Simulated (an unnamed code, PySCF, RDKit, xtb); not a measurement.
# Solving C4H7F, step by step, part 2 of 2

Given the formula C4H7F and nothing else, which arrangement of the atoms is the most stable in the gas at 298.15 K, and what are its properties?

xtb, the unnamed code and PySCF; isolated molecules. The steps go on from the part before.

## (12) The ranking

Energies in kcal/mol from c198a; G adds the thermal terms to the CCSD(T)/def2-SVP + MP2/def2-TZVPP - MP2/def2-SVP energy. The columns left of the relaxed level are at the tight-binding geometries.

| label | SMILES | spin | GFN2-xTB | HF/STO-3G | r2SCAN-D4/def2-SVP | r2SCAN-D4/def2-SVP, relaxed | HF/def2-SVP | MP2/def2-SVP | CCSD(T)/def2-SVP + MP2/def2-TZVPP - MP2/def2-SVP | G | share at equilibrium | T1 |
| --- | --- | --- | --- | --- | --- | --- | --- | --- | --- | --- | --- | --- |
| c198a | C/C=C(/C)F | singlet | 0.0 | 0.0 | 0.0 | 0.0 | 0.0 | 0.0 | 0.0 | 0.0 | 84.2 % | 0.010 |
| c756a | C/C=C(\C)F | singlet | 0.2 | 1.7 | 1.7 | 1.6 | 1.9 | 1.9 | 1.3 | 1.2 | 11.5 % | 0.010 |
| c751a | C=C(F)CC | singlet | 3.2 | 3.2 | 3.5 | 3.2 | 2.4 | 2.5 | 2.0 | 2.0 | 2.9 % | 0.010 |
| c751b | C=C(F)CC | singlet | 3.1 | 4.1 | 3.1 | 3.1 | 2.8 | 2.8 | 1.9 | 2.4 | 1.4 % | 0.010 |

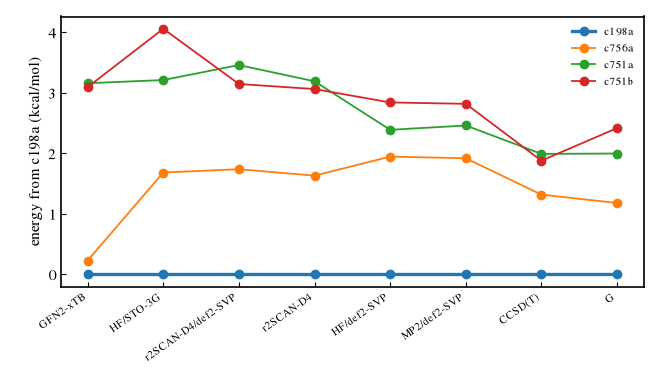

The finalists at each level, measured from c198a.

Lowest found: c198a, `C/C=C(/C)F`, a singlet of point group Cs. Bond lengths: C1–C2 1.494 Å, C2–C3 1.339 Å, C3–C4 1.486 Å, C3–F5 1.356 Å, C1–H6 1.104 Å, C1–H7 1.104 Å, C1–H8 1.099 Å, C2–H9 1.095 Å, C4–H10 1.103 Å, C4–H11 1.098 Å, C4–H12 1.103 Å. Some angles: C1–C2–C3 124.9°, C2–C3–C4 128.7°, C2–C3–F5 119.6°, C4–C3–F5 111.8°, C1–C2–H9 118.7°, C3–C2–H9 116.4°, C2–C1–H6 111.3°, C2–C1–H7 111.3°, C2–C1–H8 111.1°, C3–C4–H10 110.5°.

```xyz
12

C    -0.8591   -3.2135    1.1454
C    -0.9510   -1.7478    1.4174
C    -0.2484   -0.8052    0.7772
C    -0.2727    0.6666    0.9774
F     0.6222   -1.1658   -0.1973
H    -0.5485   -3.7702    2.0464
H    -1.8363   -3.6275    0.8424
H    -0.1351   -3.4235    0.3462
H    -1.6387   -1.3986    2.1947
H     0.7306    1.0355    1.2491
H    -0.9804    0.9449    1.7692
H    -0.5616    1.1782    0.0440
```

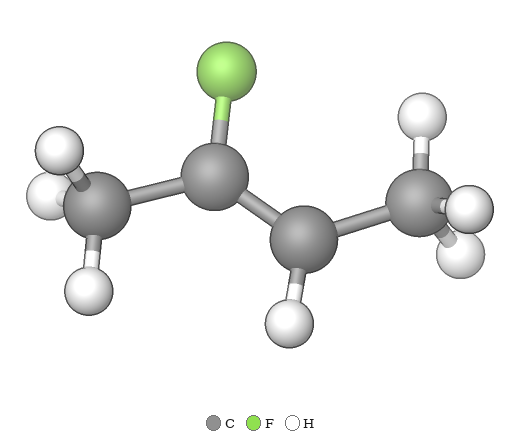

The lowest structure found, seen from a chosen angle (carbon grey, fluorine green, hydrogen white).

## (13) Density, orbitals and dipole (PBE0/def2-TZVPD)

File input.yaml:

```yaml
crystal:
  periodic: [false, false, false]
  atoms:
    - {symbol: C, position_ang: [-0.859128, -3.213525, 1.145442]}
    - {symbol: C, position_ang: [-0.951037, -1.747778, 1.417372]}
    - {symbol: C, position_ang: [-0.248439, -0.805172, 0.777229]}
    - {symbol: C, position_ang: [-0.272700, 0.666591, 0.977438]}
    - {symbol: F, position_ang: [0.622195, -1.165805, -0.197296]}
    - {symbol: H, position_ang: [-0.548490, -3.770194, 2.046398]}
    - {symbol: H, position_ang: [-1.836320, -3.627464, 0.842365]}
    - {symbol: H, position_ang: [-0.135120, -3.423478, 0.346150]}
    - {symbol: H, position_ang: [-1.638716, -1.398635, 2.194750]}
    - {symbol: H, position_ang: [0.730625, 1.035478, 1.249070]}
    - {symbol: H, position_ang: [-0.980420, 0.944928, 1.769227]}
    - {symbol: H, position_ang: [-0.561606, 1.178163, 0.043963]}
basis:
  gaussian:
    orbitals: def2-TZVPD
hamiltonian:
  xc: {name: PBE0}
output:
  forces: true
  orbitals: {seedname: orbitals}
```

Started as:

```bash
$ dft run input.yaml --threads 2 --pin off --max-ram 4350MiB --events-out events.jsonl --progress --plain --runs-dir runs
```

The log of the run, shortened:

```text
Warning: RAYON_NUM_THREADS=2 ignored (pool sized by the plan → 2); use --threads N
Functional definition: PBE0
  name "PBE0"
[...]
1250 factors; their error is unknown
[...]
mean field -6973.67008506 eV, -256.2776487027 hartree, gradient 4.2e-5 eV, S^2 0.000000; 0 other end points of the search recorded, 0 dependent functions left out
[...]
reference -6973.67012535 eV, -256.2776501834 hartree; 20, 20 occupied and 231, 231 virtual orbitals, 1250 factors
[...]
Atom 7 at    -0.135120    -3.423478     0.346150 Å, force    -0.204329     0.036807     0.222854 eV/Å
Atom 8 at    -1.638716    -1.398635     2.194750 Å, force     0.234686    -0.098020    -0.262938 eV/Å
Atom 9 at     0.730625     1.035478     1.249070 Å, force    -0.267607    -0.107783    -0.048111 eV/Å
Atom 10 at    -0.980420     0.944928     1.769227 Å, force     0.181676    -0.102105    -0.206955 eV/Å
Atom 11 at    -0.561606     1.178163     0.043963 Å, force     0.052237    -0.143138     0.249745 eV/Å
Dipole moment:    -0.179034     0.117228     0.205477 e Å
```

Run time: 5.4 s. Hardware: 2 threads of Intel Xeon Platinum 8375C at 2.90GHz (Ice Lake), shared host; peak memory 0.67 GiB.

## (14) Frequencies after a tight-binding relaxation (GFN2-xTB)

File start.xyz:

```xyz
12
c198a
C     -0.859128    -3.213525     1.145442
C     -0.951037    -1.747778     1.417372
C     -0.248439    -0.805172     0.777229
C     -0.272700     0.666591     0.977438
F      0.622195    -1.165805    -0.197296
H     -0.548490    -3.770194     2.046398
H     -1.836320    -3.627464     0.842365
H     -0.135120    -3.423478     0.346150
H     -1.638716    -1.398635     2.194750
H      0.730625     1.035478     1.249070
H     -0.980420     0.944928     1.769227
H     -0.561606     1.178163     0.043963
```

Started as:

```bash
$ xtb start.xyz --gfn 2 --ohess tight
```

The log of the run, shortened:

```text
[...]
         ::                     SUMMARY                     ::
         :::::::::::::::::::::::::::::::::::::::::::::::::::::
         :: total energy             -16.842920707369 Eh    ::
         :: gradient norm              0.000363065134 Eh/a0 ::
         :: HOMO-LUMO gap              5.140315963573 eV    ::
         ::.................................................::
         :: SCC energy               -17.058964176289 Eh    ::
         :: -> isotropic ES            0.014594524842 Eh    ::
         :: -> anisotropic ES          0.002079178693 Eh    ::
         :: -> anisotropic XC          0.003941443116 Eh    ::
         :: -> dispersion             -0.005313635358 Eh    ::
         :: repulsion energy           0.216043468920 Eh    ::
         :: add. restraining           0.000000000000 Eh    ::
         :: total charge              -0.000000000000 e     ::
         :::::::::::::::::::::::::::::::::::::::::::::::::::::
[...]
          | TOTAL ENERGY              -16.842920707369 Eh   |
          | TOTAL ENTHALPY            -16.737336492245 Eh   |
          | TOTAL FREE ENERGY         -16.774096524341 Eh   |
          | GRADIENT NORM               0.000362987835 Eh/α |
[...]
```

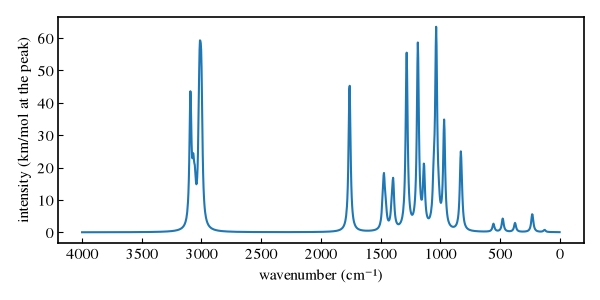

Harmonic infrared spectrum, unscaled, lines broadened by 10 cm⁻¹.

## (15) Electronic excitations (TD-CAM-B3LYP/def2-SVPD)

An in-house driver calls PySCF's response routines at TD-CAM-B3LYP/def2-SVPD; it has no typed input.

The log of the run:

```text
coarse grid: 9776 points
cycle   1  E = -256.0838707842  dE =  4.694e-01  |g| = 4.638e-01  |ddm| = 5.281e+00
cycle   2  E = -256.0791608599  dE =  4.710e-03  |g| = 5.357e-01  |ddm| = 9.592e-01
cycle   3  E = -256.1280431093  dE = -4.888e-02  |g| = 4.882e-02  |ddm| = 5.288e-01
cycle   4  E = -256.1284956027  dE = -4.525e-04  |g| = 1.893e-02  |ddm| = 1.058e-01
cycle   5  E = -256.1285824990  dE = -8.690e-05  |g| = 4.435e-03  |ddm| = 4.065e-02
cycle   6  E = -256.1285867151  dE = -4.216e-06  |g| = 1.560e-03  |ddm| = 9.884e-03
final grid: 94040 points
cycle   7  E = -256.1730453980  dE = -2.316e-05  |g| = 4.697e-03  |ddm| = 7.008e-02
cycle   8  E = -256.1730434005  dE =  1.998e-06  |g| = 5.873e-03  |ddm| = 1.248e-02
cycle   9  E = -256.1730498356  dE = -6.435e-06  |g| = 4.343e-04  |ddm| = 5.586e-03
cycle  10  E = -256.1730498742  dE = -3.860e-08  |g| = 1.089e-04  |ddm| = 8.039e-04
cycle  11  E = -256.1730498774  dE = -3.220e-09  |g| = 2.011e-05  |ddm| = 2.810e-04
cycle  12  E = -256.1730498775  dE = -8.674e-11  |g| = 8.807e-06  |ddm| = 4.581e-05
converged SCF energy = -256.1730498775

Static polarisability (au): isotropic 52.706, principal 40.683 47.886 69.548

Singlet excitations
state   eV       nm        f      main configurations
  1   6.4681    191.7   0.00259   H->L 0.93
  2   7.3151    169.5   0.53040   H->L+1 0.97
  3   7.4183    167.1   0.00040   H->L+2 0.96
  4   7.7068    160.9   0.00315   H->L+3 0.93
  5   8.4743    146.3   0.01328   H->L+4 0.70, H->L+5 0.18
  6   8.7081    142.4   0.03155   H->L+5 0.72, H->L+4 0.21
  7   9.0622    136.8   0.06225   H->L+6 0.56, H->L+7 0.41
  8   9.0975    136.3   0.00834   H->L+7 0.55, H->L+6 0.41

Triplet excitations (Tamm-Dancoff, eV): 4.3092 6.2959 7.3296
```

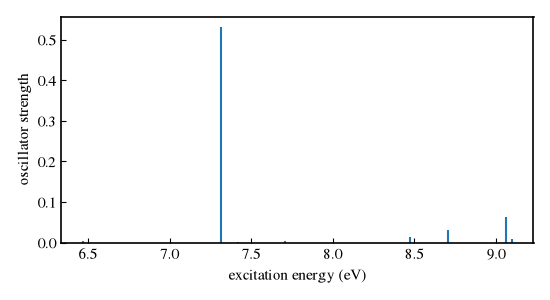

Vertical excitations as sticks.

The roots found:

| excited state | energy (eV) | strength |
| --- | --- | --- |
| 1 | 6.468 | 0.0026 |
| 2 | 7.315 | 0.5304 |
| 3 | 7.418 | 0.0004 |
| 4 | 7.707 | 0.0032 |
| 5 | 8.474 | 0.0133 |
| 6 | 8.708 | 0.0316 |
| 7 | 9.062 | 0.0622 |
| 8 | 9.098 | 0.0083 |

## (16) NMR shieldings (GIAO PBE0/pcSseg-1)

An in-house driver calls PySCF's response routines at GIAO PBE0/pcSseg-1; it has no typed input.

The log of the run:

```text
coarse grid: 9776 points
cycle   1  E = -256.0623902504  dE =  4.077e-01  |g| = 4.986e-01  |ddm| = 2.892e+00
cycle   2  E = -256.0341516780  dE =  2.824e-02  |g| = 6.503e-01  |ddm| = 7.778e-01
cycle   3  E = -256.1112545302  dE = -7.710e-02  |g| = 8.351e-02  |ddm| = 4.474e-01
cycle   4  E = -256.1127849544  dE = -1.530e-03  |g| = 3.099e-02  |ddm| = 8.975e-02
cycle   5  E = -256.1130000078  dE = -2.151e-04  |g| = 9.886e-03  |ddm| = 2.805e-02
cycle   6  E = -256.1130174759  dE = -1.747e-05  |g| = 3.177e-03  |ddm| = 1.017e-02
cycle   7  E = -256.1130196309  dE = -2.155e-06  |g| = 2.887e-04  |ddm| = 2.559e-03
final grid: 94040 points
cycle   8  E = -256.1492375368  dE = -2.580e-05  |g| = 6.959e-03  |ddm| = 2.182e-02
cycle   9  E = -256.1492336313  dE =  3.905e-06  |g| = 8.502e-03  |ddm| = 1.166e-02
cycle  10  E = -256.1492494106  dE = -1.578e-05  |g| = 1.154e-03  |ddm| = 6.346e-03
cycle  11  E = -256.1492496142  dE = -2.036e-07  |g| = 1.454e-04  |ddm| = 9.395e-04
cycle  12  E = -256.1492496167  dE = -2.551e-09  |g| = 7.243e-05  |ddm| = 1.443e-04
cycle  13  E = -256.1492496179  dE = -1.193e-09  |g| = 2.130e-05  |ddm| = 6.776e-05
cycle  14  E = -256.1492496180  dE = -1.064e-10  |g| = 4.362e-06  |ddm| = 1.813e-05
converged SCF energy = -256.1492496180

GIAO shielding tensors (ppm)
atom      isotropic    diamagn.    paramagn.     s11        s22        s33       span
  0 C      172.636     244.662     -72.026    155.993    178.246    183.669     27.676
  1 C       76.564     259.571    -183.007    -22.340    104.152    147.881    170.221
  2 C       17.977     251.041    -233.064    -82.405     66.131     70.205    152.610
  3 C      163.987     249.433     -85.446    148.398    156.209    187.354     38.956
  4 F      275.534     477.837    -202.303    165.647    272.263    388.693    223.046
  5 H       29.835      25.721       4.114     25.470     27.320     36.713     11.243
  6 H       29.834      26.556       3.278     25.470     27.320     36.713     11.244
  7 H       28.966      29.049      -0.084     24.409     29.565     32.923      8.515
  8 H       26.688      32.116      -5.428     23.883     26.283     29.899      6.015
  9 H       29.226      29.478      -0.252     25.613     27.087     34.979      9.366
 10 H       29.616      30.031      -0.415     25.762     28.791     34.296      8.534
 11 H       29.225      30.516      -1.291     25.612     27.084     34.979      9.367
```

Isotropic shieldings, averaged over atoms that the bond graph makes equivalent (absolute, not shifts):

| atoms | shielding (ppm) |
| --- | --- |
| C1 | 172.6 |
| C2 | 76.6 |
| C3 | 18.0 |
| C4 | 164.0 |
| F5 | 275.5 |
| H6, H7, H8 | 29.54 |
| H9 | 26.69 |
| H10, H11, H12 | 29.36 |

## (17) The cation at the same geometry (PBE0/def2-TZVPD)

File input.yaml:

```yaml
crystal:
  periodic: [false, false, false]
  atoms:
    - symbol: C
      position_ang: [-0.859128, -3.213525, 1.145442]
    - symbol: C
      position_ang: [-0.951037, -1.747778, 1.417372]
    - symbol: C
      position_ang: [-0.248439, -0.805172, 0.777229]
    - symbol: C
      position_ang: [-0.272700, 0.666591, 0.977438]
    - symbol: F
      position_ang: [0.622195, -1.165805, -0.197296]
    - symbol: H
      position_ang: [-0.548490, -3.770194, 2.046398]
    - symbol: H
      position_ang: [-1.836320, -3.627464, 0.842365]
    - symbol: H
      position_ang: [-0.135120, -3.423478, 0.346150]
    - symbol: H
      position_ang: [-1.638716, -1.398635, 2.194750]
    - symbol: H
      position_ang: [0.730625, 1.035478, 1.249070]
    - symbol: H
      position_ang: [-0.980420, 0.944928, 1.769227]
    - symbol: H
      position_ang: [-0.561606, 1.178163, 0.043963]
basis:
  gaussian: {orbitals: def2-TZVPD}
total_charge: 1
magnetization: {spin_polarized: true, initial_magnetization: 1}
hamiltonian: {xc: pbe0}
```

Started as:

```bash
$ dft run input.yaml --threads 2 --pin off --max-ram 4350MiB --events-out events.jsonl --progress --plain --runs-dir runs
```

The log of the run, shortened:

```text
Warning: RAYON_NUM_THREADS=2 ignored (pool sized by the plan → 2); use --threads N
[... 2 set-up lines as earlier in the session ...]
[...]
1250 factors; their error is unknown
[...]
mean field -6964.66804353 eV, -255.9468297783 hartree, gradient 2.3e-5 eV, S^2 0.752774; 0 other end points of the search recorded, 0 dependent functions left out
reference -6964.66807775 eV, -255.9468310357 hartree; 20, 19 occupied and 231, 232 virtual orbitals, 1250 factors
Total energy: -6964.66807775 eV, -255.9468310357 hartree
```

Wall time 6.3 s (2 threads of Intel Xeon Platinum 8375C at 2.90GHz (Ice Lake), shared host); peak memory 0.76 GiB.

Difference from the parent: 9.00 eV.

## (18) The anion at the same geometry (PBE0/def2-TZVPD)

File input.yaml:

```yaml
crystal:
  periodic: [false, false, false]
  atoms:
    - {symbol: C, position_ang: [-0.859128, -3.213525, 1.145442]}
    - {symbol: C, position_ang: [-0.951037, -1.747778, 1.417372]}
    - {symbol: C, position_ang: [-0.248439, -0.805172, 0.777229]}
    - {symbol: C, position_ang: [-0.272700, 0.666591, 0.977438]}
    - {symbol: F, position_ang: [0.622195, -1.165805, -0.197296]}
    - {symbol: H, position_ang: [-0.548490, -3.770194, 2.046398]}
    - {symbol: H, position_ang: [-1.836320, -3.627464, 0.842365]}
    - {symbol: H, position_ang: [-0.135120, -3.423478, 0.346150]}
    - {symbol: H, position_ang: [-1.638716, -1.398635, 2.194750]}
    - {symbol: H, position_ang: [0.730625, 1.035478, 1.249070]}
    - {symbol: H, position_ang: [-0.980420, 0.944928, 1.769227]}
    - {symbol: H, position_ang: [-0.561606, 1.178163, 0.043963]}
basis:
  gaussian:
    orbitals: def2-TZVPD
total_charge: -1
scf:
  lower_state_search: off
magnetization:
  spin_polarized: true
  initial_magnetization: 1
hamiltonian:
  xc: {name: PBE0}
```

Started as:

```bash
$ dft run input.yaml --threads 2 --pin off --max-ram 4350MiB --events-out events.jsonl --progress --plain --runs-dir runs
```

The log of the run, shortened:

```text
Warning: RAYON_NUM_THREADS=2 ignored (pool sized by the plan → 2); use --threads N
[... 2 set-up lines as earlier in the session ...]
[...]
1250 factors; their error is unknown
[...]
a density is far from that of the atoms, so the factors are made again for it
1785 factors; integrals over basis functions are off by at most 6.6e-4 eV
mean field -6972.40114642 eV, -256.2310160679 hartree, gradient 2.3e-6 eV, S^2 0.750148; 0 other end points of the search recorded, 0 dependent functions left out
reference -6972.40118343 eV, -256.2310174277 hartree; 21, 20 occupied and 230, 231 virtual orbitals, 1785 factors
Total energy: -6972.40118343 eV, -256.2310174277 hartree
Checks for a lower state left out: stability, starts, cluster_reference, orbital_swaps, neighbouring_geometries, increment
```

Wall time 12 s (2 threads of Intel Xeon Platinum 8375C at 2.90GHz (Ice Lake), shared host); peak memory 0.81 GiB.

Parent less the species with the added electron: -1.27 eV. The extra electron isn't bound at this geometry, so the number measures the basis, not the molecule.

## (19) The triplet at the same geometry (PBE0/def2-TZVPD)

input.yaml: that of step 18 with these lines changed.

```diff
@@ -18,8 +18,5 @@
     orbitals: def2-TZVPD
-total_charge: -1
-scf:
-  lower_state_search: off
 magnetization:
   spin_polarized: true
-  initial_magnetization: 1
+  initial_magnetization: 2
 hamiltonian:
```

Started as:

```bash
$ dft run input.yaml --threads 2 --pin off --max-ram 4350MiB --events-out events.jsonl --progress --plain --runs-dir runs
```

The log of the run, shortened:

```text
Warning: RAYON_NUM_THREADS=2 ignored (pool sized by the plan → 2); use --threads N
[... 2 set-up lines as earlier in the session ...]
[...]
1250 factors; their error is unknown
[...]
mean field -6969.43154980 eV, -256.1218854046 hartree, gradient 1.3e-5 eV, S^2 2.009400; 0 other end points of the search recorded, 0 dependent functions left out
reference -6969.43159120 eV, -256.1218869262 hartree; 21, 19 occupied and 230, 232 virtual orbitals, 1250 factors
Total energy: -6969.43159120 eV, -256.1218869262 hartree
```

Run time: 7.2 s. Hardware: 2 threads of Intel Xeon Platinum 8375C at 2.90GHz (Ice Lake), shared host; peak memory 0.76 GiB.

It lies 4.24 eV above the singlet.

## (20) Summary of results

What follows sums up all 2 parts.

```
                                                     quantity                                                                     value
                                       lowest structure found                                                   C/C=C(/C)F, singlet, Cs
                                                next finalist                             C/C=C(\C)F, singlet, 1.2 kcal/mol higher in G
                    share at equilibrium, among the finalists                                                                    84.2 %
                                                       funnel  59 starts, 58 minima at GFN2-xTB, 18 screening runs, 6 relaxed, 4 ranked
harmonic wavenumbers, lowest and highest (r2SCAN-D4/def2-SVP)                                                         144 and 3180 cm⁻¹
                          rotational constants, same geometry                                              0.3155, 0.1203, 0.09001 cm⁻¹
                              dipole moment (PBE0/def2-TZVPD)                                                                    1.42 D
                                HOMO energy (PBE0/def2-TZVPD)                                                                  -6.84 eV
                                LUMO energy (PBE0/def2-TZVPD)                                                                   0.32 eV
                              HOMO–LUMO gap (PBE0/def2-TZVPD)                                                                   7.17 eV
                   lowest excitation (TD-CAM-B3LYP/def2-SVPD)                                                       6.47 eV (f = 0.003)
                 strongest of the states computed, same level                                                       7.32 eV (f = 0.530)
          lowest triplet excitation, same level, Tamm-Dancoff                                                                   4.31 eV
                                   vertical ionisation energy                                                                   9.00 eV
                                   vertical electron affinity                        -1.27 eV (unbound: the value depends on the basis)
                                vertical triplet less singlet                                                                  +4.24 eV
```

**Reading.** The lowest structure found is `C/C=C(/C)F`. The next finalist is drawn with the same bonds. At 1.2 kcal/mol the two aren't resolved. r2SCAN-D4/def2-SVP, r2SCAN-D4/def2-SVP, relaxed, HF/def2-SVP and MP2/def2-SVP already put its bonding pattern lowest among the structures in one piece; GFN2-xTB and HF/STO-3G favour the singlet FC1CCC1 (c557a, not a finalist). 11 minima inside the window were never screened. Lowest found is not proven lowest: the search is finite, and each finalist counts with one conformer. Patterns outside the rules of the enumeration were met only by chance.
